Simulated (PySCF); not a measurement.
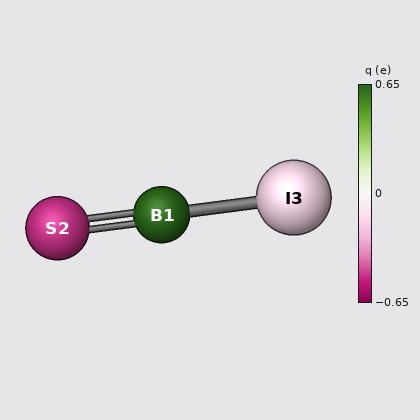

Atoms are coloured by their atomic polar tensor charges. The geometry was computed by an optimisation with PBE0/def2-TZVP with core potentials. Level of theory: RKS-based PBE0, B def2-TZVP, S def2-TZVP, I def2-TZVP with ECP28; scalar-relativistic core potentials; density fitting (PySCF 2.14.0).

List the atomic polar tensor charges.

```json
{"atom": "B1", "value (e)": "0.63"}
{"atom": "S2", "value (e)": "−0.49"}
{"atom": "I3", "value (e)": "−0.15"}
```

The PySCF run behind this (3 atoms in its input) took 15 s (wall time) on 4 threads (processor not recorded).
